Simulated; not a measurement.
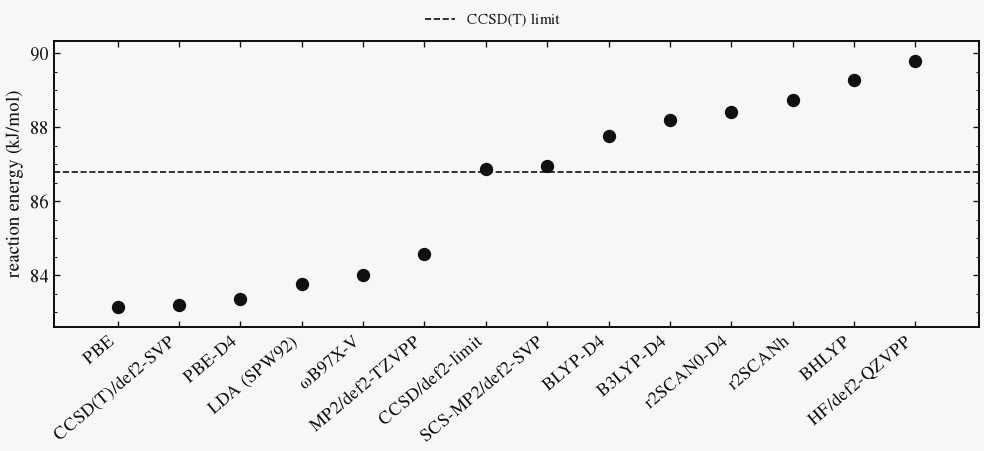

Electronic reaction energy of SbH₂SeF ([F][SbH][SeH]) + C₂H₈Si (CC[SiH3]) → SiSbH₄F ([F][SbH][SiH3]) + C₂H₆Se (CC[SeH]) (SMILES in brackets) at several levels (functionals in def2-TZVPP unless a basis is named), isolated molecules at PBE0-D4 triple-zeta geometries, minima by their frequencies, no zero-point or thermal terms. The line is frozen-core CCSD(T) at the basis limit (MP2 extrapolated from triple and quadruple zeta, plus CCSD(T) less MP2 in a smaller set). No dispersion term is added to PBE, r2SCANh and BHLYP. The distance of CCSD(T)/def2-SVP, MP2/def2-TZVPP and SCS-MP2/def2-SVP to the limit includes basis error. Core potentials past Kr. The limit lies 6.7 kJ/mol from CCSD(T)/def2-TZVPP, so the line itself is uncertain by a part of that.

Q: Which level comes closest to the line (CCSD(T) limit), and which misses most?

A: Closest CCSD/def2-limit (86.9 kJ/mol), against 86.8 kJ/mol; farthest PBE (83.1 kJ/mol).

Q: Give the values.

A:
| level | kJ/mol | less CCSD(T) limit |
| --- | --- | --- |
| PBE | 83.1 | −3.6 |
| CCSD(T)/def2-SVP | 83.2 | −3.6 |
| PBE-D4 | 83.4 | −3.4 |
| LDA (SPW92) | 83.8 | −3.0 |
| ωB97X-V | 84.0 | −2.8 |
| MP2/def2-TZVPP | 84.6 | −2.2 |
| CCSD/def2-limit | 86.9 | 0.1 |
| SCS-MP2/def2-SVP | 86.9 | 0.2 |
| BLYP-D4 | 87.8 | 1.0 |
| B3LYP-D4 | 88.2 | 1.4 |
| r2SCAN0-D4 | 88.4 | 1.6 |
| r2SCANh | 88.7 | 2.0 |
| BHLYP | 89.3 | 2.5 |
| HF/def2-QZVPP | 89.8 | 3.0 |
| CCSD(T) limit | 86.8 | 0.0 |

Note: no scalar relativity up to krypton; outer-core shells are correlated without core-valence functions, which makes the correlated values less sure; spin-orbit coupling is left out, and with Sb it can shift these values.
